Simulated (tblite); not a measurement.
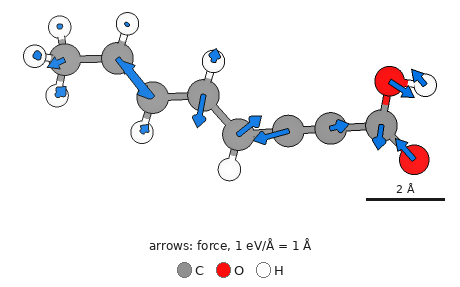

Starting geometry of C₈H₈O₂ with the computed forces as blue arrows. The picture is a ball-and-stick view, seen at a tilt.

These are results of GFN2-xTB geometry optimisation, gas phase (tblite), not measurements. 

Q: Is this structure relaxed? If not, where do the atoms go?

A: It isn't relaxed: the largest force vector, on a C atom, is 1.37 eV/Å. The final displacements follow the starting forces only in part (cosine between the two patterns 0.46). After 18 geometry steps the energy has fallen by 0.084 eV. The largest move after the best rigid fit is that of an H atom, 0.067 Å. Largest moves by element: H 0.067 Å, O 0.047 Å, C 0.035 Å. Among the contacts that change: C–C 1.361 → 1.337 Å, C–C 1.419 → 1.396 Å, C–H 1.068 → 1.082 Å, H–O 0.981 → 0.969 Å. Among the angles between lasting bonds that change: C–O–H 103.3° → 109.5°, C–C–C 179.6° → 176.8°, C–C–C 120.4° → 122.5°.

Timing: the GFN2-xTB geometry optimisation behind this (18 atoms in its input) took 0.24 s of wall time on one thread of Intel Xeon at 2.7 GHz, with a peak memory of 0.18 GiB. The host was shared with other jobs.
